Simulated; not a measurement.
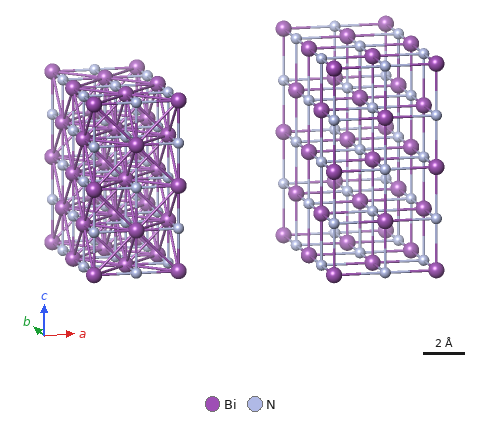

Two geometries of crystalline BiN (a generated structure, set up in Fm-3m) (coarse preliminary run), drawn at one scale. One is the start of a relaxation, the other its converged end. A ball-and-stick model of the conventional cell (4 times the calculation's cell), repeated 1 × 2 × 2 with one cell outlined, seen slightly off an axis. Lengths and directions refer to the drawn axes.

Theory: DFT PBE, scalar-relativistic, plane waves, PAW. (plane-wave cutoff 420 eV; k-point mesh 8 × 8 × 8; occupations gaussian; smearing width 0.1 eV; no spin polarisation; cell and atoms relaxed; force threshold 0.05 eV/Å; at most 80 steps)

Question: Which one is relaxed?

Answer: The right one is the relaxed one. The energy falls by 3458 meV per atom in 7 accepted moves (9 points after the start). All forces vanish by symmetry, so only the cell relaxes. Pressure: 245.99 GPa at the start and 0.26 GPa at the end. At 2 points the geometry stayed and the basis and grid were re-selected for the new cell (energy shift of 162 meV per atom at most each time). No atom moves by more than 0.005 Å relative to the cell. The volume changes by +77.4 %, with a = b = c 4.249 → 5.144 Å (+21.1 %). Some distances before and after: Bi–Bi 3.005 → 3.637 Å, Bi–N 2.125 → 2.572 Å. The space group stays Fm-3m (No. 225).

Cost: a run of the PBE cell relaxation behind this (2 atoms in its input) took 6.8 s of wall time on one thread (processor not recorded). The program was a development build.
